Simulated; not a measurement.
**FH$_{3}$OSi: density, localisation and related maps**

The calculation's input:

```
crystal:
  periodic: [false, false, false]
  atoms:
    - { symbol: Si, position_ang: [0.0, 0.0, 0.0] }
    - { symbol: F, position_ang: [0.0, 0.0, 1.59] }
    - { symbol: O, position_ang: [1.5842, 0.0, -0.5594] }
    - { symbol: H, position_ang: [1.9006, -0.9521, -0.6761] }
    - { symbol: H, position_ang: [-0.6877, 1.1914, -0.4862] }
    - { symbol: H, position_ang: [-0.6877, -1.1914, -0.4862] }
basis:
  gaussian: { orbitals: def2-SVP }
hamiltonian:
  xc: { name: BHLYP }
  dispersion: d4
relax:
  f_tol: 0.02
  max_steps: 40
output:
  orbitals: {}
```

Run with:

```sh
dft run input.yaml --threads 1 --pin off --max-ram 2048MiB --backend cpu --events-out ev --progress --plain --runs-dir out
```

The fields are those of the run's last geometry, not of the input's.

Computed with an electronic-structure code, RKS BHLYP-D4/def2-SVP.

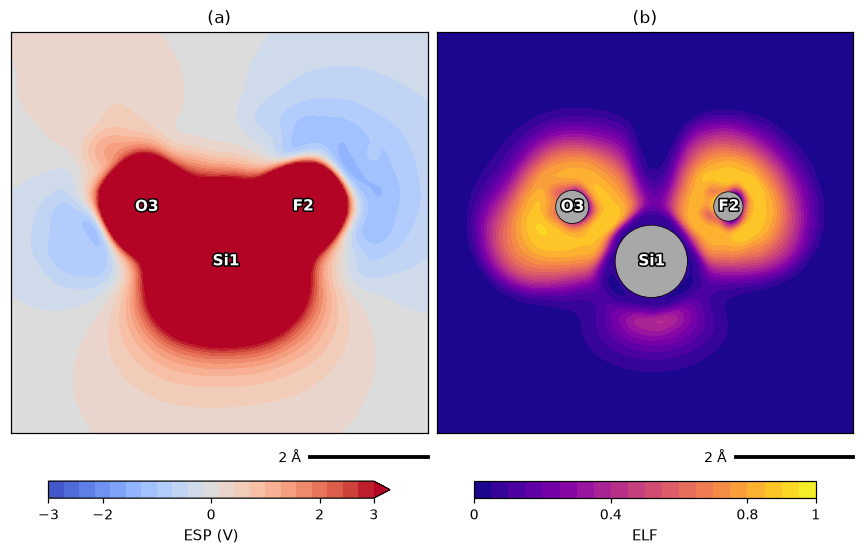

Figure 1. (a) molecular electrostatic potential; (b) ELF on the plane of atoms F2, Si1 and O3. Grey discs cover the atomic cores in the ELF map.

Question: Describe what can be read from this map.

Answer:
- The section cuts through Si, F and O sites.
- Si–F (1.61 Å): the ELF peaks at about 0.85 in the valence shell of F, 0.6 Å from its nucleus, and is about 0.50 at the midpoint.
- Si–O (1.64 Å): the ELF peaks at about 0.90 between the atoms (a polar covalent bond).
- The ELF also peaks beside F2 and O3, away from the bonds: lone-pair regions.
- In this plane, outside the dense part of the molecule, the potential is most negative (−1.4 V) near F2.

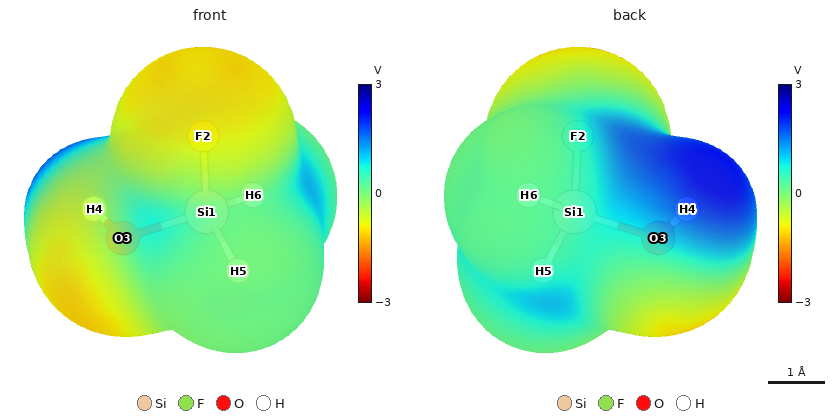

Figure 2. The electrostatic potential painted on the density surface at 0.001 e/bohr³, seen from the front and from behind; the colour scale runs from red (negative) to blue (positive).

Question: Describe the electrostatic potential map.

Answer: The most negative region (about −1.1 V, or −25 kcal/mol for a unit charge) lies over F2 and O3, the most positive (about +2.3 V, or +53 kcal/mol for a unit charge) over H4.

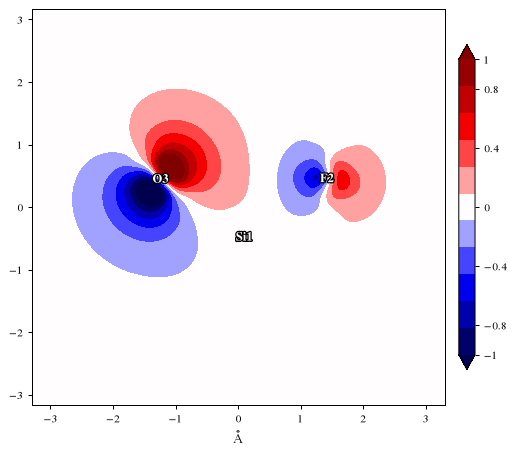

Figure 3. The HOMO−1 on the plane of atoms F2, Si1 and O3 (values in Å⁻³ᐟ²; the overall sign is arbitrary).

Question: Describe this orbital and give its energy.

Answer: By Hirshfeld shares it lies mainly on O3 (about 70 %) and F2 (about 10 %); largely a lone pair of O3. Its energy is −11.63 eV.

Timing: the BHLYP-D4/def2-SVP relaxation behind this (6 atoms in its input) took 15 s on one thread of Arm Neoverse V1, with a peak memory of 0.13 GiB. The host was shared, and the program was a development build.
